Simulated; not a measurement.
Input of the run:

```
crystal:
  lattice:
    - [4.2275827318, 0.0, 0.0]
    - [-2.1137913659, 3.6611940423, 0.0]
    - [0.0, 0.0, 23.6295171153]
  atoms:
    - { symbol: La, position: [0.3333333333, 0.6666666667, 0.3289746514] }
    - { symbol: P, position: [0.6666666667, 0.3333333333, 0.3877071639] }
    - { symbol: La, position: [0.0, 0.0, 0.4693631169] }
    - { symbol: P, position: [0.3333333333, 0.6666666667, 0.5325626517] }
    - { symbol: La, position: [0.6666666667, 0.3333333333, 0.6123579613] }
    - { symbol: P, position: [0.0, 0.0, 0.6690344549] }
basis:
  ecutwfc: 420
kpoints:
  mp_grid: { grid: [9, 9, 1] }
  band_path:
    path:
      - [0.5, 0, 0]
      - [0, 0, 0]
      - [0.3333333333333, 0.3333333333333, 0]
      - [0.5, 0, 0]
    npoints: 12
hamiltonian:
  xc: pbesol
scf:
  occupations: { method: gaussian, width: 0.1 }
  n_extra_bands: 33
output:
  forces: true
  eigenvalues: true
  hubbard: { sites: [{ species: La, l: f }] }
  populations: true
  fatbands: true
  write_density: true
  write_potential: true
  elf: true
  volumetric_format: npy
efield:
  axis: 3
  dipole_correction: true
  ramp_width: 0.04
```

Run as:
```bash
dft run input.yaml --threads 2 --pin off --max-ram 5632MiB --backend cpu --events-out ev --progress --plain --runs-dir out
```

What does the potential across the slab give for the work function?

The work function is 6.16 eV at the right face and 3.26 eV at the left. The vacuum level is 2.90 eV higher at the right than at the left, so the slab carries a dipole along its normal; the ramp in the vacuum, at or near the edge of the plot, is the dipole correction that keeps each side flat. The outermost atoms are 8.0 Å apart, which leaves 15.6 Å of vacuum in a cell 23.6 Å high.

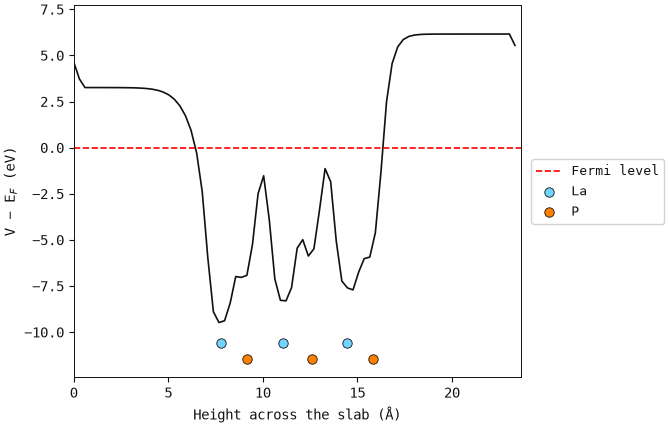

Plane-averaged electrostatic potential energy of an electron across the slab; circles at the bottom mark the heights of the atoms.

Timing: the PBEsol single point behind this (6 atoms in its input) took 70 s of wall time on 2 threads of Arm Neoverse V1, with a peak memory of 0.87 GiB. The host was shared with other jobs. The program was a development build.
